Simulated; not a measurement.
# GeHOF3: molecular dynamics (part 2 of 5)

The same run, continued: GeHOF3; RHF/def2-SVP. It belongs to a series of runs on one base structure; here: dynamics from the start.

Geometry of the input (Å):
```
Ge -0.0152  -0.0198  0.0270
O  -0.0271  -0.0741  1.7333
H  -0.8477  -0.1862  2.1912
F  1.5755  0.0136  -0.5156
F  -0.8066  1.3419  -0.5801
F  -0.7868  -1.3569  -0.6570
```

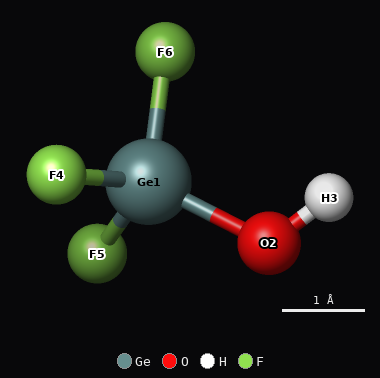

*The geometry at step 187 of the log (ball-and-stick view, seen at a tilt; atoms are numbered from 1 in the order of the input).*

What the program printed, continued:
```
md step   123: t =    61.50 fs  T =   164.1 K  F+E_penalty+E_count = -66632.39767572 eV  E_kin = 0.084822 eV  conserved = -66632.32803058 eV  (33 SCF iters)
md step   124: t =    62.00 fs  T =   156.2 K  F+E_penalty+E_count = -66632.39332023 eV  E_kin = 0.080774 eV  conserved = -66632.32801674 eV  (33 SCF iters)
md step   125: t =    62.50 fs  T =   155.1 K  F+E_penalty+E_count = -66632.39256651 eV  E_kin = 0.080205 eV  conserved = -66632.32811939 eV  (33 SCF iters)
md step   126: t =    63.00 fs  T =   157.9 K  F+E_penalty+E_count = -66632.39386262 eV  E_kin = 0.081655 eV  conserved = -66632.32825827 eV  (33 SCF iters)
md step   127: t =    63.50 fs  T =   160.7 K  F+E_penalty+E_count = -66632.39506854 eV  E_kin = 0.083081 eV  conserved = -66632.32833876 eV  (33 SCF iters)
md step   128: t =    64.00 fs  T =   161.0 K  F+E_penalty+E_count = -66632.39489679 eV  E_kin = 0.083238 eV  conserved = -66632.32831675 eV  (33 SCF iters)
md step   129: t =    64.50 fs  T =   159.3 K  F+E_penalty+E_count = -66632.39362263 eV  E_kin = 0.082375 eV  conserved = -66632.32821434 eV  (33 SCF iters)
md step   130: t =    65.00 fs  T =   158.5 K  F+E_penalty+E_count = -66632.39278577 eV  E_kin = 0.081970 eV  conserved = -66632.32809251 eV  (34 SCF iters)
md step   131: t =    65.50 fs  T =   162.2 K  F+E_penalty+E_count = -66632.39426224 eV  E_kin = 0.083841 eV  conserved = -66632.32801375 eV  (33 SCF iters)
md step   132: t =    66.00 fs  T =   172.5 K  F+E_penalty+E_count = -66632.39928036 eV  E_kin = 0.089189 eV  conserved = -66632.32801593 eV  (33 SCF iters)
md step   133: t =    66.50 fs  T =   189.5 K  F+E_penalty+E_count = -66632.40780932 eV  E_kin = 0.097996 eV  conserved = -66632.32810063 eV  (34 SCF iters)
md step   134: t =    67.00 fs  T =   210.8 K  F+E_penalty+E_count = -66632.41852584 eV  E_kin = 0.108986 eV  conserved = -66632.32823245 eV  (33 SCF iters)
md step   135: t =    67.50 fs  T =   232.4 K  F+E_penalty+E_count = -66632.42937342 eV  E_kin = 0.120169 eV  conserved = -66632.32834911 eV  (33 SCF iters)
md step   136: t =    68.00 fs  T =   251.0 K  F+E_penalty+E_count = -66632.43853604 eV  E_kin = 0.129789 eV  conserved = -66632.32838739 eV  (33 SCF iters)
md step   137: t =    68.50 fs  T =   265.5 K  F+E_penalty+E_count = -66632.44540811 eV  E_kin = 0.137262 eV  conserved = -66632.32832107 eV  (33 SCF iters)
md step   138: t =    69.00 fs  T =   277.6 K  F+E_penalty+E_count = -66632.45097191 eV  E_kin = 0.143521 eV  conserved = -66632.32819110 eV  (34 SCF iters)
md step   139: t =    69.50 fs  T =   290.9 K  F+E_penalty+E_count = -66632.45715681 eV  E_kin = 0.150399 eV  conserved = -66632.32809214 eV  (33 SCF iters)
md step   140: t =    70.00 fs  T =   308.1 K  F+E_penalty+E_count = -66632.46541672 eV  E_kin = 0.159275 eV  conserved = -66632.32810655 eV  (33 SCF iters)
md step   141: t =    70.50 fs  T =   328.6 K  F+E_penalty+E_count = -66632.47551242 eV  E_kin = 0.169914 eV  conserved = -66632.32823547 eV  (34 SCF iters)
md step   142: t =    71.00 fs  T =   349.0 K  F+E_penalty+E_count = -66632.48549704 eV  E_kin = 0.180458 eV  conserved = -66632.32839592 eV  (33 SCF iters)
md step   143: t =    71.50 fs  T =   364.7 K  F+E_penalty+E_count = -66632.49294722 eV  E_kin = 0.188576 eV  conserved = -66632.32848786 eV  (33 SCF iters)
md step   144: t =    72.00 fs  T =   373.1 K  F+E_penalty+E_count = -66632.49646863 eV  E_kin = 0.192909 eV  conserved = -66632.32846467 eV  (33 SCF iters)
md step   145: t =    72.50 fs  T =   374.8 K  F+E_penalty+E_count = -66632.49642528 eV  E_kin = 0.193779 eV  conserved = -66632.32835156 eV  (33 SCF iters)
md step   146: t =    73.00 fs  T =   373.0 K  F+E_penalty+E_count = -66632.49457889 eV  E_kin = 0.192871 eV  conserved = -66632.32821642 eV  (33 SCF iters)
md step   147: t =    73.50 fs  T =   371.8 K  F+E_penalty+E_count = -66632.49304626 eV  E_kin = 0.192228 eV  conserved = -66632.32812841 eV  (34 SCF iters)
md step   148: t =    74.00 fs  T =   373.7 K  F+E_penalty+E_count = -66632.49320784 eV  E_kin = 0.193194 eV  conserved = -66632.32812878 eV  (33 SCF iters)
md step   149: t =    74.50 fs  T =   378.6 K  F+E_penalty+E_count = -66632.49504547 eV  E_kin = 0.195757 eV  conserved = -66632.32821747 eV  (33 SCF iters)
md step   150: t =    75.00 fs  T =   384.0 K  F+E_penalty+E_count = -66632.49714214 eV  E_kin = 0.198546 eV  conserved = -66632.32835219 eV  (53 SCF iters)
md step   151: t =    75.50 fs  T =   385.8 K  F+E_penalty+E_count = -66632.49735992 eV  E_kin = 0.199492 eV  conserved = -66632.32846042 eV  (33 SCF iters)
md step   152: t =    76.00 fs  T =   380.9 K  F+E_penalty+E_count = -66632.49398325 eV  E_kin = 0.196940 eV  conserved = -66632.32847077 eV  (33 SCF iters)
md step   153: t =    76.50 fs  T =   368.9 K  F+E_penalty+E_count = -66632.48682277 eV  E_kin = 0.190711 eV  conserved = -66632.32835778 eV  (33 SCF iters)
md step   154: t =    77.00 fs  T =   352.9 K  F+E_penalty+E_count = -66632.47757913 eV  E_kin = 0.182439 eV  conserved = -66632.32817611 eV  (33 SCF iters)
md step   155: t =    77.50 fs  T =   338.0 K  F+E_penalty+E_count = -66632.46899125 eV  E_kin = 0.174747 eV  conserved = -66632.32803920 eV  (33 SCF iters)
md step   156: t =    78.00 fs  T =   328.1 K  F+E_penalty+E_count = -66632.46312484 eV  E_kin = 0.169615 eV  conserved = -66632.32803748 eV  (33 SCF iters)
md step   157: t =    78.50 fs  T =   323.2 K  F+E_penalty+E_count = -66632.46001878 eV  E_kin = 0.167105 eV  conserved = -66632.32816212 eV  (34 SCF iters)
md step   158: t =    79.00 fs  T =   320.0 K  F+E_penalty+E_count = -66632.45780017 eV  E_kin = 0.165449 eV  conserved = -66632.32831299 eV  (33 SCF iters)
md step   159: t =    79.50 fs  T =   314.2 K  F+E_penalty+E_count = -66632.45416313 eV  E_kin = 0.162449 eV  conserved = -66632.32838245 eV  (33 SCF iters)
md step   160: t =    80.00 fs  T =   303.7 K  F+E_penalty+E_count = -66632.44799971 eV  E_kin = 0.157029 eV  conserved = -66632.32833063 eV  (34 SCF iters)
md step   161: t =    80.50 fs  T =   289.9 K  F+E_penalty+E_count = -66632.44004984 eV  E_kin = 0.149881 eV  conserved = -66632.32819560 eV  (33 SCF iters)
md step   162: t =    81.00 fs  T =   276.5 K  F+E_penalty+E_count = -66632.43236293 eV  E_kin = 0.142974 eV  conserved = -66632.32805416 eV  (34 SCF iters)
md step   163: t =    81.50 fs  T =   267.7 K  F+E_penalty+E_count = -66632.42712338 eV  E_kin = 0.138430 eV  conserved = -66632.32797658 eV  (34 SCF iters)
md step   164: t =    82.00 fs  T =   265.8 K  F+E_penalty+E_count = -66632.42554305 eV  E_kin = 0.137436 eV  conserved = -66632.32799807 eV  (34 SCF iters)
md step   165: t =    82.50 fs  T =   270.2 K  F+E_penalty+E_count = -66632.42729575 eV  E_kin = 0.139694 eV  conserved = -66632.32810744 eV  (34 SCF iters)
md step   166: t =    83.00 fs  T =   277.7 K  F+E_penalty+E_count = -66632.43068883 eV  E_kin = 0.143574 eV  conserved = -66632.32825082 eV  (33 SCF iters)
md step   167: t =    83.50 fs  T =   284.2 K  F+E_penalty+E_count = -66632.43352081 eV  E_kin = 0.146958 eV  conserved = -66632.32834882 eV  (33 SCF iters)
md step   168: t =    84.00 fs  T =   287.1 K  F+E_penalty+E_count = -66632.43431818 eV  E_kin = 0.148433 eV  conserved = -66632.32833497 eV  (33 SCF iters)
md step   169: t =    84.50 fs  T =   286.7 K  F+E_penalty+E_count = -66632.43333775 eV  E_kin = 0.148253 eV  conserved = -66632.32820432 eV  (34 SCF iters)
md step   170: t =    85.00 fs  T =   286.9 K  F+E_penalty+E_count = -66632.43260235 eV  E_kin = 0.148358 eV  conserved = -66632.32803659 eV  (33 SCF iters)
md step   171: t =    85.50 fs  T =   292.4 K  F+E_penalty+E_count = -66632.43466744 eV  E_kin = 0.151189 eV  conserved = -66632.32795303 eV  (33 SCF iters)
md step   172: t =    86.00 fs  T =   305.5 K  F+E_penalty+E_count = -66632.44079763 eV  E_kin = 0.157957 eV  conserved = -66632.32802233 eV  (34 SCF iters)
md step   173: t =    86.50 fs  T =   324.3 K  F+E_penalty+E_count = -66632.44994338 eV  E_kin = 0.167672 eV  conserved = -66632.32820017 eV  (33 SCF iters)
md step   174: t =    87.00 fs  T =   343.8 K  F+E_penalty+E_count = -66632.45939185 eV  E_kin = 0.177748 eV  conserved = -66632.32836770 eV  (33 SCF iters)
md step   175: t =    87.50 fs  T =   359.1 K  F+E_penalty+E_count = -66632.46654656 eV  E_kin = 0.185683 eV  conserved = -66632.32842671 eV  (33 SCF iters)
md step   176: t =    88.00 fs  T =   368.5 K  F+E_penalty+E_count = -66632.47044017 eV  E_kin = 0.190513 eV  conserved = -66632.32836057 eV  (34 SCF iters)
md step   177: t =    88.50 fs  T =   373.5 K  F+E_penalty+E_count = -66632.47203950 eV  E_kin = 0.193136 eV  conserved = -66632.32822505 eV  (33 SCF iters)
md step   178: t =    89.00 fs  T =   378.2 K  F+E_penalty+E_count = -66632.47342375 eV  E_kin = 0.195547 eV  conserved = -66632.32810143 eV  (33 SCF iters)
md step   179: t =    89.50 fs  T =   386.1 K  F+E_penalty+E_count = -66632.47652230 eV  E_kin = 0.199611 eV  conserved = -66632.32805400 eV  (34 SCF iters)
md step   180: t =    90.00 fs  T =   398.5 K  F+E_penalty+E_count = -66632.48208550 eV  E_kin = 0.206065 eV  conserved = -66632.32810744 eV  (34 SCF iters)
md step   181: t =    90.50 fs  T =   414.1 K  F+E_penalty+E_count = -66632.48927554 eV  E_kin = 0.214100 eV  conserved = -66632.32824074 eV  (34 SCF iters)
md step   182: t =    91.00 fs  T =   428.8 K  F+E_penalty+E_count = -66632.49599345 eV  E_kin = 0.221681 eV  conserved = -66632.32839321 eV  (53 SCF iters)
md step   183: t =    91.50 fs  T =   438.0 K  F+E_penalty+E_count = -66632.49983878 eV  E_kin = 0.226479 eV  conserved = -66632.32848547 eV  (33 SCF iters)
md step   184: t =    92.00 fs  T =   439.2 K  F+E_penalty+E_count = -66632.49934880 eV  E_kin = 0.227072 eV  conserved = -66632.32845866 eV  (33 SCF iters)
md step   185: t =    92.50 fs  T =   432.9 K  F+E_penalty+E_count = -66632.49489250 eV  E_kin = 0.223805 eV  conserved = -66632.32831953 eV  (33 SCF iters)
md step   186: t =    93.00 fs  T =   422.9 K  F+E_penalty+E_count = -66632.48854640 eV  E_kin = 0.218655 eV  conserved = -66632.32815422 eV  (33 SCF iters)
md step   187: t =    93.50 fs  T =   413.9 K  F+E_penalty+E_count = -66632.48278483 eV  E_kin = 0.213977 eV  conserved = -66632.32807735 eV  (33 SCF iters)
md step   188: t =    94.00 fs  T =   407.9 K  F+E_penalty+E_count = -66632.47876647 eV  E_kin = 0.210884 eV  conserved = -66632.32814213 eV  (33 SCF iters)
md step   189: t =    94.50 fs  T =   403.2 K  F+E_penalty+E_count = -66632.47553516 eV  E_kin = 0.208477 eV  conserved = -66632.32829476 eV  (33 SCF iters)
md step   190: t =    95.00 fs  T =   395.7 K  F+E_penalty+E_count = -66632.47079824 eV  E_kin = 0.204575 eV  conserved = -66632.32842181 eV  (34 SCF iters)
md step   191: t =    95.50 fs  T =   381.6 K  F+E_penalty+E_count = -66632.46261322 eV  E_kin = 0.197310 eV  conserved = -66632.32843929 eV  (33 SCF iters)
md step   192: t =    96.00 fs  T =   360.5 K  F+E_penalty+E_count = -66632.45067854 eV  E_kin = 0.186369 eV  conserved = -66632.32834155 eV  (33 SCF iters)
md step   193: t =    96.50 fs  T =   334.9 K  F+E_penalty+E_count = -66632.43646606 eV  E_kin = 0.173152 eV  conserved = -66632.32818636 eV  (34 SCF iters)
md step   194: t =    97.00 fs  T =   309.4 K  F+E_penalty+E_count = -66632.42236604 eV  E_kin = 0.159968 eV  conserved = -66632.32805029 eV  (33 SCF iters)
md step   195: t =    97.50 fs  T =   288.0 K  F+E_penalty+E_count = -66632.41050037 eV  E_kin = 0.148887 eV  conserved = -66632.32799123 eV  (34 SCF iters)
md step   196: t =    98.00 fs  T =   272.4 K  F+E_penalty+E_count = -66632.40180082 eV  E_kin = 0.140832 eV  conserved = -66632.32802928 eV  (33 SCF iters)
md step   197: t =    98.50 fs  T =   261.6 K  F+E_penalty+E_count = -66632.39568209 eV  E_kin = 0.135253 eV  conserved = -66632.32814180 eV  (34 SCF iters)
md step   198: t =    99.00 fs  T =   252.4 K  F+E_penalty+E_count = -66632.39040280 eV  E_kin = 0.130478 eV  conserved = -66632.32826913 eV  (34 SCF iters)
md step   199: t =    99.50 fs  T =   241.0 K  F+E_penalty+E_count = -66632.38401301 eV  E_kin = 0.124630 eV  conserved = -66632.32833449 eV  (33 SCF iters)
md step   200: t =   100.00 fs  T =   225.9 K  F+E_penalty+E_count = -66632.37554903 eV  E_kin = 0.116796 eV  conserved = -66632.32828233 eV  (33 SCF iters)
md step   201: t =   100.50 fs  T =   208.5 K  F+E_penalty+E_count = -66632.36586483 eV  E_kin = 0.107812 eV  conserved = -66632.32812285 eV  (33 SCF iters)
md step   202: t =   101.00 fs  T =   193.5 K  F+E_penalty+E_count = -66632.35743421 eV  E_kin = 0.100060 eV  conserved = -66632.32794672 eV  (33 SCF iters)
md step   203: t =   101.50 fs  T =   185.9 K  F+E_penalty+E_count = -66632.35295306 eV  E_kin = 0.096129 eV  conserved = -66632.32787332 eV  (33 SCF iters)
md step   204: t =   102.00 fs  T =   187.8 K  F+E_penalty+E_count = -66632.35354051 eV  E_kin = 0.097102 eV  conserved = -66632.32795891 eV  (33 SCF iters)
md step   205: t =   102.50 fs  T =   196.8 K  F+E_penalty+E_count = -66632.35790199 eV  E_kin = 0.101764 eV  conserved = -66632.32814671 eV  (33 SCF iters)
md step   206: t =   103.00 fs  T =   207.7 K  F+E_penalty+E_count = -66632.36317107 eV  E_kin = 0.107382 eV  conserved = -66632.32831424 eV  (34 SCF iters)
md step   207: t =   103.50 fs  T =   215.6 K  F+E_penalty+E_count = -66632.36675140 eV  E_kin = 0.111452 eV  conserved = -66632.32836724 eV  (33 SCF iters)
md step   208: t =   104.00 fs  T =   218.8 K  F+E_penalty+E_count = -66632.36777534 eV  E_kin = 0.113108 eV  conserved = -66632.32829421 eV  (33 SCF iters)
md step   209: t =   104.50 fs  T =   219.3 K  F+E_penalty+E_count = -66632.36733176 eV  E_kin = 0.113372 eV  conserved = -66632.32815306 eV  (33 SCF iters)
md step   210: t =   105.00 fs  T =   221.2 K  F+E_penalty+E_count = -66632.36760449 eV  E_kin = 0.114344 eV  conserved = -66632.32802526 eV  (33 SCF iters)
md step   211: t =   105.50 fs  T =   228.2 K  F+E_penalty+E_count = -66632.37059990 eV  E_kin = 0.117975 eV  conserved = -66632.32797545 eV  (33 SCF iters)
md step   212: t =   106.00 fs  T =   241.8 K  F+E_penalty+E_count = -66632.37710583 eV  E_kin = 0.125041 eV  conserved = -66632.32802992 eV  (33 SCF iters)
md step   213: t =   106.50 fs  T =   260.5 K  F+E_penalty+E_count = -66632.38625433 eV  E_kin = 0.134709 eV  conserved = -66632.32816954 eV  (33 SCF iters)
md step   214: t =   107.00 fs  T =   280.1 K  F+E_penalty+E_count = -66632.39581834 eV  E_kin = 0.144821 eV  conserved = -66632.32833352 eV  (53 SCF iters)
md step   215: t =   107.50 fs  T =   295.6 K  F+E_penalty+E_count = -66632.40317356 eV  E_kin = 0.152831 eV  conserved = -66632.32843842 eV  (33 SCF iters)
md step   216: t =   108.00 fs  T =   303.8 K  F+E_penalty+E_count = -66632.40660128 eV  E_kin = 0.157071 eV  conserved = -66632.32841829 eV  (33 SCF iters)
md step   217: t =   108.50 fs  T =   305.0 K  F+E_penalty+E_count = -66632.40629183 eV  E_kin = 0.157710 eV  conserved = -66632.32827531 eV  (34 SCF iters)
md step   218: t =   109.00 fs  T =   303.1 K  F+E_penalty+E_count = -66632.40429308 eV  E_kin = 0.156693 eV  conserved = -66632.32810038 eV  (33 SCF iters)
md step   219: t =   109.50 fs  T =   302.5 K  F+E_penalty+E_count = -66632.40314152 eV  E_kin = 0.156424 eV  conserved = -66632.32802144 eV  (33 SCF iters)
md step   220: t =   110.00 fs  T =   305.6 K  F+E_penalty+E_count = -66632.40397362 eV  E_kin = 0.157985 eV  conserved = -66632.32810120 eV  (33 SCF iters)
md step   221: t =   110.50 fs  T =   309.9 K  F+E_penalty+E_count = -66632.40560384 eV  E_kin = 0.160256 eV  conserved = -66632.32828055 eV  (33 SCF iters)
md step   222: t =   111.00 fs  T =   310.8 K  F+E_penalty+E_count = -66632.40538215 eV  E_kin = 0.160712 eV  conserved = -66632.32842979 eV  (32 SCF iters)
md step   223: t =   111.50 fs  T =   304.1 K  F+E_penalty+E_count = -66632.40110663 eV  E_kin = 0.157235 eV  conserved = -66632.32845255 eV  (33 SCF iters)
md step   224: t =   112.00 fs  T =   289.2 K  F+E_penalty+E_count = -66632.39248248 eV  E_kin = 0.149512 eV  conserved = -66632.32834367 eV  (34 SCF iters)
md step   225: t =   112.50 fs  T =   269.2 K  F+E_penalty+E_count = -66632.38123409 eV  E_kin = 0.139183 eV  conserved = -66632.32817152 eV  (33 SCF iters)
md step   226: t =   113.00 fs  T =   249.2 K  F+E_penalty+E_count = -66632.37007521 eV  E_kin = 0.128865 eV  conserved = -66632.32802576 eV  (33 SCF iters)
md step   227: t =   113.50 fs  T =   233.6 K  F+E_penalty+E_count = -66632.36130985 eV  E_kin = 0.120801 eV  conserved = -66632.32797321 eV  (34 SCF iters)
md step   228: t =   114.00 fs  T =   224.0 K  F+E_penalty+E_count = -66632.35576582 eV  E_kin = 0.115811 eV  conserved = -66632.32803492 eV  (34 SCF iters)
md step   229: t =   114.50 fs  T =   218.5 K  F+E_penalty+E_count = -66632.35245140 eV  E_kin = 0.112949 eV  conserved = -66632.32818017 eV  (33 SCF iters)
md step   230: t =   115.00 fs  T =   212.7 K  F+E_penalty+E_count = -66632.34905028 eV  E_kin = 0.109979 eV  conserved = -66632.32833303 eV  (33 SCF iters)
md step   231: t =   115.50 fs  T =   202.2 K  F+E_penalty+E_count = -66632.34313184 eV  E_kin = 0.104558 eV  conserved = -66632.32839872 eV  (34 SCF iters)
md step   232: t =   116.00 fs  T =   185.0 K  F+E_penalty+E_count = -66632.33362967 eV  E_kin = 0.095668 eV  conserved = -66632.32831479 eV  (34 SCF iters)
md step   233: t =   116.50 fs  T =   163.4 K  F+E_penalty+E_count = -66632.32177881 eV  E_kin = 0.084500 eV  conserved = -66632.32810798 eV  (34 SCF iters)
md step   234: t =   117.00 fs  T =   143.2 K  F+E_penalty+E_count = -66632.31067636 eV  E_kin = 0.074023 eV  conserved = -66632.32790268 eV  (34 SCF iters)
md step   235: t =   117.50 fs  T =   129.9 K  F+E_penalty+E_count = -66632.30339734 eV  E_kin = 0.067183 eV  conserved = -66632.32784046 eV  (33 SCF iters)
md step   236: t =   118.00 fs  T =   125.5 K  F+E_penalty+E_count = -66632.30088775 eV  E_kin = 0.064906 eV  conserved = -66632.32796147 eV  (33 SCF iters)
md step   237: t =   118.50 fs  T =   126.7 K  F+E_penalty+E_count = -66632.30135799 eV  E_kin = 0.065520 eV  conserved = -66632.32816787 eV  (33 SCF iters)
md step   238: t =   119.00 fs  T =   127.8 K  F+E_penalty+E_count = -66632.30171153 eV  E_kin = 0.066086 eV  conserved = -66632.32831054 eV  (33 SCF iters)
md step   239: t =   119.50 fs  T =   124.8 K  F+E_penalty+E_count = -66632.29977292 eV  E_kin = 0.064507 eV  conserved = -66632.32830472 eV  (33 SCF iters)
md step   240: t =   120.00 fs  T =   117.6 K  F+E_penalty+E_count = -66632.29561331 eV  E_kin = 0.060823 eV  conserved = -66632.32817037 eV  (33 SCF iters)
md step   241: t =   120.50 fs  T =   110.3 K  F+E_penalty+E_count = -66632.29130428 eV  E_kin = 0.057012 eV  conserved = -66632.32799435 eV  (33 SCF iters)
md step   242: t =   121.00 fs  T =   107.8 K  F+E_penalty+E_count = -66632.28960739 eV  E_kin = 0.055750 eV  conserved = -66632.32786922 eV  (33 SCF iters)
md step   243: t =   121.50 fs  T =   114.1 K  F+E_penalty+E_count = -66632.29251033 eV  E_kin = 0.058984 eV  conserved = -66632.32785355 eV  (33 SCF iters)
md step   244: t =   122.00 fs  T =   129.6 K  F+E_penalty+E_count = -66632.30027767 eV  E_kin = 0.067000 eV  conserved = -66632.32795382 eV  (33 SCF iters)
md step   245: t =   122.50 fs  T =   151.4 K  F+E_penalty+E_count = -66632.31132617 eV  E_kin = 0.078281 eV  conserved = -66632.32812453 eV  (33 SCF iters)
md step   246: t =   123.00 fs  T =   174.5 K  F+E_penalty+E_count = -66632.32294710 eV  E_kin = 0.090215 eV  conserved = -66632.32827985 eV  (53 SCF iters)
md step   247: t =   123.50 fs  T =   194.2 K  F+E_penalty+E_count = -66632.33265271 eV  E_kin = 0.100404 eV  conserved = -66632.32832891 eV  (33 SCF iters)
md step   248: t =   124.00 fs  T =   208.9 K  F+E_penalty+E_count = -66632.33957727 eV  E_kin = 0.108008 eV  conserved = -66632.32823154 eV  (33 SCF iters)
md step   249: t =   124.50 fs  T =   221.1 K  F+E_penalty+E_count = -66632.34507210 eV  E_kin = 0.114311 eV  conserved = -66632.32804561 eV  (33 SCF iters)
these checks for a lower state are left out or cut short: starts, cluster_reference, orbital_swaps, neighbouring_geometries, increment
945 factors; integrals over basis functions are off by at most 4.5e-4 eV
mean field -66632.35182272 eV, -2448.6937644547 hartree, gradient 4.7e-5 eV, S^2 0.000000; 0 other end points of the search recorded, 0 dependent functions left out
the calculation of the forces begins
reference -66632.35182272 eV, -2448.6937644547 hartree; 34, 34 occupied and 59, 59 virtual orbitals, 945 factors
945 factors; integrals over basis functions are off by at most 4.5e-4 eV
mean field -66632.35182272 eV, -2448.6937644547 hartree, gradient 4.7e-5 eV, S^2 0.000000; 1 other end points of the search recorded, 0 dependent functions left out
the calculation of the forces begins
reference -66632.35182272 eV, -2448.6937644547 hartree; 34, 34 occupied and 59, 59 virtual orbitals, 945 factors
md step   250: t =   125.00 fs  T =   235.7 K  F+E_penalty+E_count = -66632.35182272 eV  E_kin = 0.121859 eV  conserved = -66632.32790906 eV  (53 SCF iters)
```

The run behind this (6 atoms in its input) took 2.7 min (wall time) on 2 threads of Intel Xeon 6975P-C (Granite Rapids), with a peak memory of 0.21 GiB. The command was `dft run input.yaml --threads 2 --pin off --max-ram 3072MiB --backend cpu --events-out ev --progress --plain --runs-dir out`. The host was shared, so the time is rough. The program was a development build.
